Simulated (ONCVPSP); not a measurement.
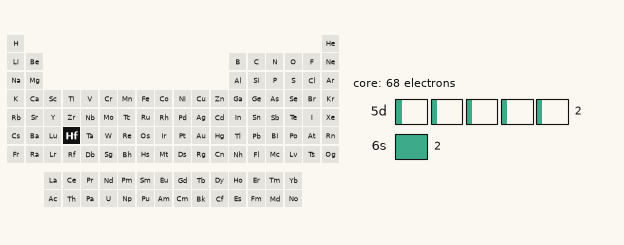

Left, the place of hafnium in the periodic table; right, the valence shells of the reference configuration: a box for each of the 2l + 1 orbitals, shaded by the share of the shell that is filled, with the electron count at the right.

Pseudopotential generation for Hf (part 1 of 2)

Hafnium (Hf, Z = 72), core [Xe] 4f14, reference valence 5d2 6s2, valence charge 4. Computed at this level: ONCV potential, PBE, fully relativistic, made with ONCVPSP 4.0.1.

Key numbers:

- outcome: generated, with a ghost state
- cutoffs needed: 24 Ha and 29 Ha (the cutoffs at which the residual kinetic energy of the hardest occupied pseudo-wave falls to 1 and 0.1 mHa per electron)
- ghost test: GHOST(-) flagged for s at -57.8 eV; GHOST(+) flagged for p3/2 at 58.7 eV, p1/2 at 58.9 eV (flags above 300 eV left out)
- configuration tests: 1 of 4 tests not solved
- rms error of d²Exc/dni dnj: 12.21 mHa without and 7.22 mHa with the model core
- largest excitation error among the tests solved: +137 meV (all-electron minus pseudo) for 5d2 6s0
- clearest signs, in the scattering phases, of states that the all-electron atom lacks: p3/2 near 2.2 Ha, p1/2 near 2.2 Ha
- range over which the phases arctan(r R′/R) at the test radius agree within 0.05 rad (a looser test near the poles than one of phase shifts): s: up to about 0.7 Ha; p3/2: between about -0.4 and 0.4 Ha; p1/2: between about -0.8 and 2.0 Ha; d5/2: up to about 3.4 Ha; d3/2: up to about 3.2 Ha; f7/2: not judged, local potential alone; f5/2: not judged, local potential alone
- hardware: 1 CPU thread, shared host
- wall time: 12 s

Notes:

The potential has a bound ghost state, so it can't be used as it stands. Warnings of the program, in the generation or the tests: psatom_r: WARNING lschvkbb convergence error n,l,kap,iter= 1 0 -1; psatom_r: WARNING lschvkbb convergence error n,l,kap,iter= 3 2 -3.

Input file:
```
# ATOM AND REFERENCE CONFIGURATION
# atsym  z   nc   nv     iexc    psfile
  Hf 72.00   12    2        4      upf
#
#   n    l    f
    1    0    2.00
    2    0    2.00
    2    1    6.00
    3    0    2.00
    3    1    6.00
    3    2   10.00
    4    0    2.00
    4    1    6.00
    4    2   10.00
    4    3   14.00
    5    0    2.00
    5    1    6.00
    5    2    2.00
    6    0    2.00
#
# PSEUDOPOTENTIAL AND OPTIMIZATION
# lmax
    2
#
#   l,   rc,      ep,       ncon, nbas, qcut
    0    2.40    0.00    5    8    2.40
    1    2.55    0.13    4    8    3.00
    2    3.05    0.00    4    8    6.20
#
# LOCAL POTENTIAL
# lloc, lpopt,  rc(5),   dvloc0
    4    5    1.75    0.00
#
# VANDERBILT-KLEINMAN-BYLANDER PROJECTORs
# l, nproj, debl
    0    1    3.40
    1    2    2.60
    2    2    0.40
#
# MODEL CORE CHARGE
# icmod, fcfact, rcfact
    3    6.00    1.05
#
# LOG DERIVATIVE ANALYSIS
# epsh1, epsh2, depsh
   -2.00    5.00    0.02
#
# OUTPUT GRID
# rlmax, drl
    6.00    0.01
#
# TEST CONFIGURATIONS
# ncnf
    4
# nvcnf
#   n    l    f
    2
    5    2    2.00
    6    0    1.00
#
    2
    5    2    2.00
    6    0    0.00
#
    2
    5    2    1.00
    6    0    0.00
#
    3
    5    2    2.00
    6    0    1.00
    6    1    1.00
#
```

Command:
```bash
oncvpspr.x < Hf.dat > Hf.out
```

Log (extracts):
```
ONCVPSP  (Optimized Norm-Conservinng Vanderbilt PSeudopotential)
relativistic version 4.0.1

#   n    l    f        energy (Ha)
    1    0    2.00    -2.3961014D+03
    2    0    2.00    -4.0950707D+02
    2    1    6.00    -3.4726729D+02    -3.9107090D+02
    3    0    2.00    -9.3301918D+01
    3    1    6.00    -7.5749869D+01    -8.5137295D+01
    3    2   10.00    -5.9900848D+01    -6.1947932D+01
    4    0    2.00    -1.8796545D+01
    4    1    6.00    -1.3304769D+01    -1.5452735D+01
    4    2   10.00    -7.4208229D+00    -7.8141251D+00
    4    3   14.00    -5.8842659D-01    -6.5250635D-01
    5    0    2.00    -2.4571736D+00
    5    1    6.00    -1.2266093D+00    -1.5120696D+00
    5    2    2.00    -9.2551823D-02    -1.0902839D-01
    6    0    2.00    -1.8781596D-01

Reference configufation results
  iterations    35
  all-electron total energy (Ha)   -1.50976847D+04

Begin loop to  construct optimized pseudo wave functions
and semi-local pseudopoentials for all angular momenta

Calculating optimized projector #   1

 for l=   0

    Fraction of norm inside rc  0.186304
    Optimizing pswf for qcut=   2.41 a_B^-1,  ecut=   2.90 Ha
    Residual kinetic energy error=  8.40D-03 Ha

    Energy error per electron        Cutoff
         Ha          eV             Ha
         0.01000     0.27211        1.96
         0.00100     0.02721       23.64
         0.00010     0.00272       28.94
         0.00001     0.00027       32.78

   Wellstate for l =  1  n =  6 kap= -2
     eigenvalue =   0.1300
     asymptotic potential =   0.6300
     half-point radius =  4.4319

   Wellstate for l =  1  n =  8 kap= -2
     eigenvalue =   2.7300
     asymptotic potential =   3.2300
     half-point radius =  4.2898

Calculating optimized projector #   1

 for l=   1

    Fraction of norm inside rc  0.187758
    Optimizing pswf for qcut=   3.00 a_B^-1,  ecut=   4.51 Ha
    Residual kinetic energy error=  8.09D-03 Ha

    Energy error per electron        Cutoff
         Ha          eV             Ha
         0.01000     0.27211        3.98
         0.00100     0.02721       26.51
         0.00010     0.00272       32.92
         0.00001     0.00027       49.03

Calculating optimized projector #   2

 for l=   1

    Fraction of norm inside rc  0.168948
    Optimizing pswf for qcut=   3.00 a_B^-1,  ecut=   4.51 Ha
    Residual kinetic energy error=  3.35D-01 Ha

    Energy error per electron        Cutoff
         Ha          eV             Ha
         0.01000     0.27211       38.62
         0.00100     0.02721       44.71
         0.00010     0.00272       66.90
         0.00001     0.00027      103.25

   Wellstate for l =  1  n =  6 kap=  1
     eigenvalue =   0.1300

   Wellstate for l =  1  n =  8 kap=  1
     eigenvalue =   2.6860

Calculating optimized projector #   1

 for l=   1

    Fraction of norm inside rc  0.228749
    Optimizing pswf for qcut=   3.00 a_B^-1,  ecut=   4.51 Ha
    Residual kinetic energy error=  1.96D-03 Ha

    Energy error per electron        Cutoff
         Ha          eV             Ha
         0.01000     0.27211        1.48
         0.00100     0.02721       11.13
         0.00010     0.00272       29.98
         0.00001     0.00027       40.61

Calculating optimized projector #   2

 for l=   1

    Fraction of norm inside rc  0.174065
    Optimizing pswf for qcut=   3.00 a_B^-1,  ecut=   4.51 Ha
    Residual kinetic energy error=  1.09D-01 Ha

    Energy error per electron        Cutoff
         Ha          eV             Ha
         0.01000     0.27211       34.60
         0.00100     0.02721       42.28
         0.00010     0.00272       54.74
         0.00001     0.00027       83.39

   Wellstate for l =  2  n =  6 kap= -3
     eigenvalue =   0.3074
     asymptotic potential =   0.8074
     half-point radius =  6.4231

Calculating optimized projector #   1

 for l=   2

    Fraction of norm inside rc  0.719869
    Optimizing pswf for qcut=   6.21 a_B^-1,  ecut=  19.25 Ha
    Residual kinetic energy error=  1.03D-09 Ha

    Energy error per electron        Cutoff
         Ha          eV             Ha
         0.01000     0.27211        7.48
         0.00100     0.02721       10.13
         0.00010     0.00272       12.30
         0.00001     0.00027       14.07

Calculating optimized projector #   2

 for l=   2

    Fraction of norm inside rc  0.196043
    Optimizing pswf for qcut=   6.21 a_B^-1,  ecut=  19.25 Ha
    Residual kinetic energy error=  9.79D-10 Ha

    Energy error per electron        Cutoff
         Ha          eV             Ha
         0.01000     0.27211        7.22
         0.00100     0.02721       10.04
         0.00010     0.00272       12.36
         0.00001     0.00027       14.24

   Wellstate for l =  2  n =  6 kap=  2
     eigenvalue =   0.2910

Calculating optimized projector #   1

 for l=   2

    Fraction of norm inside rc  0.756891
    Optimizing pswf for qcut=   6.21 a_B^-1,  ecut=  19.25 Ha
    Residual kinetic energy error=  1.08D-09 Ha

    Energy error per electron        Cutoff
         Ha          eV             Ha
         0.01000     0.27211        7.80
         0.00100     0.02721       10.33
         0.00010     0.00272       12.57
         0.00001     0.00027       14.26

Calculating optimized projector #   2

 for l=   2

    Fraction of norm inside rc  0.186510
    Optimizing pswf for qcut=   6.21 a_B^-1,  ecut=  19.25 Ha
    Residual kinetic energy error=  1.18D-09 Ha

    Energy error per electron        Cutoff
         Ha          eV             Ha
         0.01000     0.27211        7.40
         0.00100     0.02721       10.18
         0.00010     0.00272       12.57
         0.00001     0.00027       14.40

Construct Vanderbilt / Kleinmman-Bylander projectors

B matrix Hermiticity error, ll=  1  kap= -2
   1   2   -1.5409D-04

  Orthonormal projector coefficients  1.5247E+01  1.9785E+00

B matrix Hermiticity error, ll=  1  kap=  1
   1   2   -1.5959D-04

  Orthonormal projector coefficients  6.8398E+00  1.3699E+00

B matrix Hermiticity error, ll=  2  kap= -3
   1   2    2.4356D-05

  Orthonormal projector coefficients  1.5872E+00 -1.8095E-01

B matrix Hermiticity error, ll=  2  kap=  2
   1   2    2.5759D-05

  Orthonormal projector coefficients  2.6544E+00 -1.8100E-01

 Orthonormal scalar projector coefficients, l =  1
  1.2312E+01  1.8514E+00  4.7585E-02  9.0467E-03

 Orthonormal spin-orbit projector coefficients, l =  1
  6.1099E+00 -3.7235E-01  3.2585E-01 -5.2949E-02

 Orthonormal scalar projector coefficients, l =  2
  2.0010E+00 -1.7554E-01  7.7120E-03 -4.8741E-05

 Orthonormal spin-orbit projector coefficients, l =  2
 -4.6616E-01  3.4303E-02  5.6512E-03 -6.4936E-04

Model core correction analysis
  based on d2Exc/dn_idn_j

d2excae - all-electron derivatives

   -1.610816D-02   -1.398414D-02
   -1.398213D-02   -2.221339D-02

d2excps - pseudofunction derivatives with no core correction

   -3.862085D-02   -2.000997D-02
   -2.001107D-02   -2.629928D-02

rms 2nd derivative error    1.220834E-02

rmatch, rhocmatch    2.1695    0.2743

Teter function model core charge with specified parameters

d2excps - pseudofunction derivatives with core correction

   -2.828595D-02   -1.846961D-02
   -1.846562D-02   -2.670959D-02

rms 2nd derivative error    7.223840E-03

Pseudoatom total energy   -2.807486

Diagnostic tests using Vanderbilt-Kleinman-Bylander pseudopotentials
  relativistic with J = L +/- 1/2 projectors

   l  kap   rcore       rmatch      e in        delta e    norm test   slope test

   0  -1   2.4017755   2.4746986  -0.1878160   0.0000001   1.0000018   0.9999974

   1  -2   2.5651348   2.6430178   0.1300000   0.0000025   1.0000643   1.0000643
   1   1   2.5651348   2.6430178   0.0859563   0.0000027   1.0000544   1.0000544
   1  -2   2.5651348   2.6430178   2.7300000  -0.0000012   1.0000784   1.0000784
   1   1   2.5651348   2.6430178   2.6682442   0.0000068   1.0000345   1.0000345

   2  -3   3.0510662   3.1437032  -0.0925518  -0.0000007   1.0000402   1.0000452
   2   2   3.0510662   3.1437032  -0.1090284   0.0000000   1.0000449   1.0000402
   2  -3   3.0510662   3.1437032   0.3074482  -0.0000003   1.0001092   1.0001092
   2   2   3.0510662   3.1437032   0.2985438   0.0000002   1.0001110   1.0001110

Diagnostic tests using Vanderbilt-Kleinman-Bylander pseudopotentials
  relativistic with scalar and spin-orbit non-local projectors

   l  kap   rcore       rmatch      e in        delta e    norm test   slope test

   0  -1   2.4017755   2.4746986  -0.1878160   0.0000001   1.0000018   0.9999974

   1  -2   2.5651348   2.6430178   0.1300000  -0.0004442   1.0002935   1.0002935
   1   1   2.5651348   2.6430178   0.0859563  -0.0004308   1.0002791   1.0002791
   1  -2   2.5651348   2.6430178   2.7300000  -0.0000428   1.0004378   1.0004378
   1   1   2.5651348   2.6430178   2.6682442  -0.0006004   1.0013284   1.0013284

   2  -3   3.0510662   3.1437032  -0.0925518   0.0000100   1.0000370   1.0001183
   2   2   3.0510662   3.1437032  -0.1090284   0.0000109   1.0000407   1.0001005
   2  -3   3.0510662   3.1437032   0.3074482   0.0000064   1.0001235   1.0001235
   2   2   3.0510662   3.1437032   0.2985438   0.0000056   1.0001248   1.0001248

Ghost test for J = L + 1/2

 Testing for bound ghosts
   n   l    E NL Schr. Eq   E Basis Diag.   E Cutoff

       0                       -2.124490     32.16  WARNING - GHOST(-)
   1   0       -0.187816       -0.180718     32.16

   2   1       -0.048031       -0.018618     45.52

   3   2       -0.092552       -0.091978     37.03

 Testing for highly-localized positive-energy ghosts
       l    <radius>/rc     E Basis Diag.   E Cutoff

       1        0.568700        2.158769     45.52  WARNING - GHOST(+)

       1        0.958370       41.457424     45.52  WARNING - GHOST(+)

Ghost test for J = L - 1/2

 Testing for bound ghosts
   n   l    E NL Schr. Eq   E Basis Diag.   E Cutoff

       0                       -2.124490     32.16  WARNING - GHOST(-)
   1   0       -0.187816       -0.180718     32.16

   2   1       -0.061957       -0.040625     45.52

   3   2       -0.109028       -0.108652     37.03

 Testing for highly-localized positive-energy ghosts
       l    <radius>/rc     E Basis Diag.   E Cutoff

       1        0.422761        2.165314     45.52  WARNING - GHOST(+)

Test configuration 0

   n   l kap    f        eae           eps        diff
   1   0  -1  2.0000-2396.10139105
   2   0  -1  2.0000 -409.50707145
   2   1  -2  4.0000 -347.26729452
   2   1   1  2.0000 -391.07090286
   3   0  -1  2.0000  -93.30191801
   3   1  -2  4.0000  -75.74986929
   3   1   1  2.0000  -85.13729485
   3   2  -3  6.0000  -59.90084850
   3   2   2  4.0000  -61.94793182
   4   0  -1  2.0000  -18.79654498
   4   1  -2  4.0000  -13.30476878
   4   1   1  2.0000  -15.45273549
   4   2  -3  6.0000   -7.42082291
   4   2   2  4.0000   -7.81412505
   4   3  -4  8.0000   -0.58842659
   4   3   3  6.0000   -0.65250635
   5   0  -1  2.0000   -2.45717363
   5   1  -2  4.0000   -1.22660928
   5   1   1  2.0000   -1.51206959
   5   2  -3  1.2000   -0.09255182   -0.09255249   -6.64E-07
   5   2   2  0.8000   -0.10902839   -0.10902839    0.00E+00
   6   0  -1  2.0000   -0.18781596   -0.18781584    1.19E-07

    Total energies and differences
      AE_ref= -1.50976847E+04  AE_tst= -1.50976847E+04  dif=  0.00E+00
      PS_ref= -2.80748644E+00  PS_tst= -2.80748644E+00  dif= -6.66E-15
      PSP excitation error=  6.66E-15

Test configuration 1

   n   l kap    f        eae           eps        diff
   1   0  -1  2.0000-2396.35801899
   2   0  -1  2.0000 -409.76187967
   2   1  -2  4.0000 -347.52214020
   2   1   1  2.0000 -391.32587157
   3   0  -1  2.0000  -93.55660072
   3   1  -2  4.0000  -76.00455350
   3   1   1  2.0000  -85.39199213
   3   2  -3  6.0000  -60.15545974
   3   2   2  4.0000  -62.20254271
   4   0  -1  2.0000  -19.05126221
   4   1  -2  4.0000  -13.55945262
   4   1   1  2.0000  -15.70743914
   4   2  -3  6.0000   -7.67540089
   4   2   2  4.0000   -8.06871884
   4   3  -4  8.0000   -0.84286357
   4   3   3  6.0000   -0.90695193
   5   0  -1  2.0000   -2.71156082
   5   1  -2  4.0000   -1.48147368
   5   1   1  2.0000   -1.76680484
   5   2  -3  1.2000   -0.33090253   -0.33052821    3.74E-04
   5   2   2  0.8000   -0.34968941   -0.34943837    2.51E-04
   6   0  -1  1.0000   -0.40327279   -0.40172312    1.55E-03

    Total energies and differences
      AE_ref= -1.50976847E+04  AE_tst= -1.50973915E+04  dif=  2.93E-01
      PS_ref= -2.80748644E+00  PS_tst= -2.51476365E+00  dif=  2.93E-01
      PSP excitation error=  5.37E-04

Test configuration 2
```

(Continued in part 2.)

Hardware: one thread of AMD EPYC 7R43. The machine was shared with other jobs.
